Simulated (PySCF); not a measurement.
# C₆H₁₂BNSi: what the fields show

| atom | x (Å) | y (Å) | z (Å) |
| --- | --- | --- | --- |
| C | -1.8639 | 1.6658 | 1.5939 |
| C | -0.9242 | 1.1431 | 0.8201 |
| N | -1.0935 | 0.1127 | -0.1064 |
| Si | -2.7141 | -0.1826 | -0.7202 |
| B | 0.0560 | -0.6315 | -0.4986 |
| C | -0.0573 | -1.9253 | -1.4118 |
| C | 1.4387 | -0.2073 | -0.0484 |
| C | 2.5607 | 0.0948 | 0.2790 |
| C | 3.9042 | 0.4612 | 0.6701 |
| H | -1.6245 | 2.4573 | 2.2814 |
| H | -2.8846 | 1.3247 | 1.5880 |
| H | 0.0964 | 1.4977 | 0.8987 |
| H | -2.6079 | -0.8096 | -2.0346 |
| H | -3.4456 | -1.0502 | 0.2111 |
| H | -3.3542 | 1.1255 | -0.8666 |
| H | -0.9103 | -2.5476 | -1.1492 |
| H | -0.1782 | -1.6430 | -2.4573 |
| H | 0.8371 | -2.5425 | -1.3536 |
| H | 3.8980 | 0.9268 | 1.6561 |
| H | 4.3159 | 1.1692 | -0.0500 |
| H | 4.5423 | -0.4224 | 0.6980 |

Geometry: GFN2-xTB.

The calculation used PySCF 2.14.0, PBE0/pcSseg-1, SCF density, gas phase, non-relativistic.

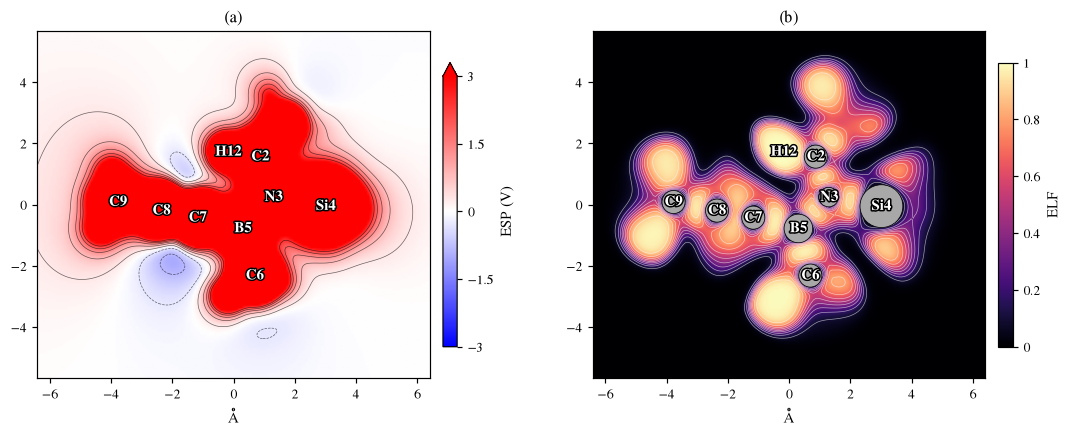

Figure 1. (a) electrostatic potential; (b) electron localisation function on the plane of atoms N3, B5 and C7. Grey discs cover the atomic cores in the ELF map.

Read the bonding off the picture.

Answer. Atoms in the plane: C, N, Si, B and H.
C–C (1.21 Å): the ELF peaks at about 0.85 between the atoms (a short, multiple covalent bond).
C–N (1.40 Å): the ELF peaks at about 0.90 between the atoms, as expected for localised, covalent bonding.
B–N (1.42 Å): the ELF peaks at about 0.95 between the atoms: a short, strongly polar bond.
C–B (1.51 Å): the ELF peaks at about 0.95 between the atoms; localised, covalent bonding.
Si–N (1.76 Å): the ELF peaks at about 0.95 between the atoms; a shared but strongly polarised pair.
In this plane, outside the dense part of the molecule, the potential is most negative (−1.0 V) near C7.

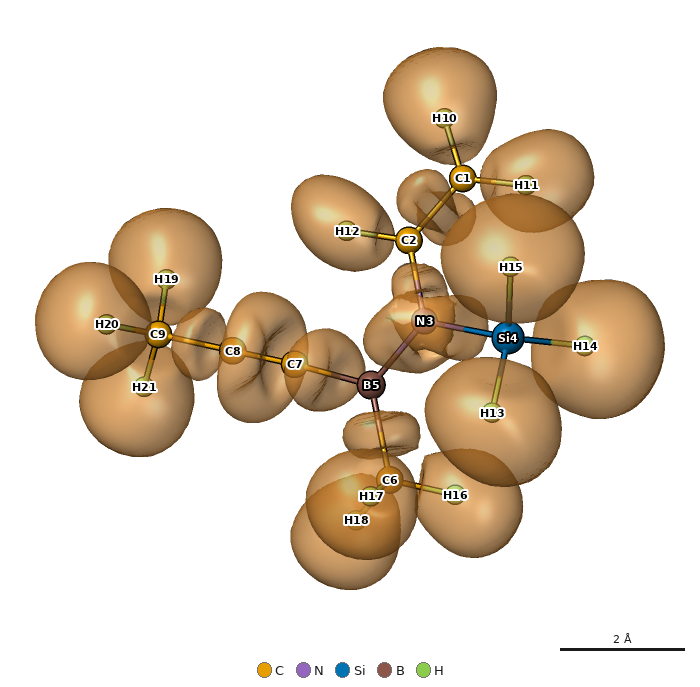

Figure 2. Isosurface of the ELF at 0.75 (orange), seen at a tilt. Core shells and regions of very low density are left out.

What do the ELF domains correspond to?

Answer. The ELF exceeds this value in two regions between bonded B–C atoms (shared pairs), three regions between bonded C–C atoms (shared pairs), twelve regions around hydrogen nuclei and one region on N in which the atom's valence shell and bonds are merged.

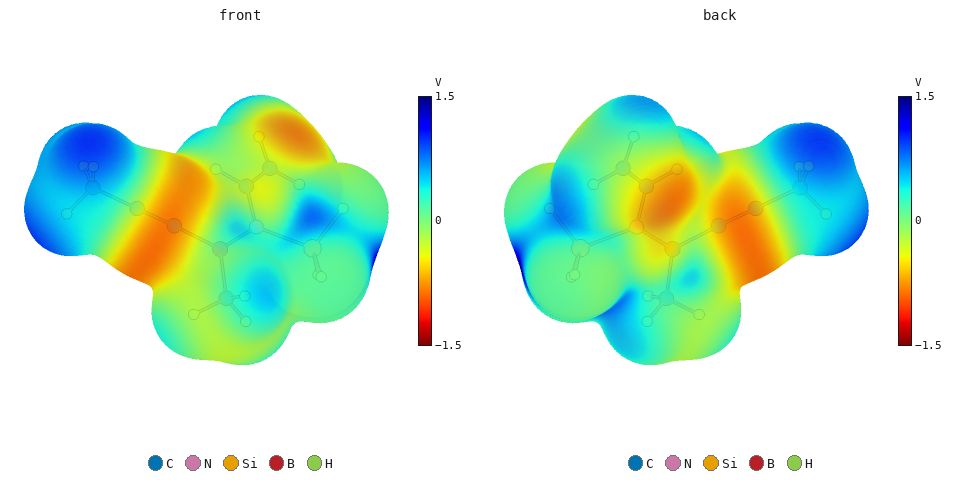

Figure 3. The molecular electrostatic potential painted on the density surface at 0.002 e/bohr³, seen from the front and from behind; red is negative and blue positive.

Describe the electrostatic potential map.

Answer. The most negative region (about −0.9 V) lies over the π face of C1, C2, C7 and C8, the most positive (about +1.4 V) over Si4.

Time and hardware: the PBE0/pcSseg-1 NMR shielding run behind this (21 atoms in its input) took 1.7 min (wall time) on one thread of Arm Neoverse N1, with a peak memory of 0.98 GiB. The host was shared with other jobs.
